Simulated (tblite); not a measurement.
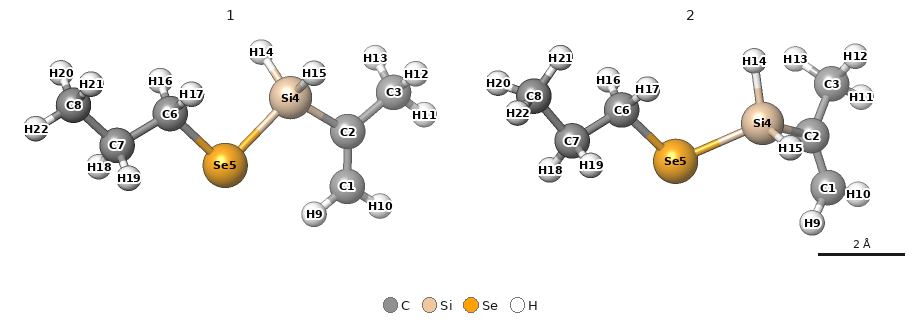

Two geometries of C₆H₁₄SeSi, drawn at one scale. One is the start of a relaxation, the other its converged end. Style: ball-and-stick. Shown at a tilt.

Level of theory: GFN2-xTB geometry optimisation, gas phase (tblite 0.8.0). 

Which of the two is the end point?

Answer. Structure 1 is the relaxed one. The atom that moves furthest after the best rigid fit is H15 (1.85 Å). By element the largest moves are H 1.85 Å, Si 0.82 Å, C 0.58 Å, Se 0.43 Å. Near-neighbour distances that change, for instance: C6–H17 1.135 → 1.091 Å, C2–Si4 1.850 → 1.883 Å, C1–H10 1.113 → 1.080 Å, C3–H12 1.120 → 1.089 Å. Bond angles that change, for instance: Si4–Se5–C6 106.7° → 96.4°, C6–C7–H18 115.0° → 109.2°, C2–Si4–Se5 114.0° → 108.4°. Among other motions, groups turn about C2–Si4 by about 60°, Se5–C6 by about 35°, C7–C8 by about 30°. After 147 geometry steps the energy has fallen by 0.561 eV.

The GFN2-xTB geometry optimisation behind this (22 atoms in its input) took 1.2 s on one thread of Arm Neoverse V2, with a peak memory of 0.18 GiB. The host was shared with other jobs, which can slow a run.
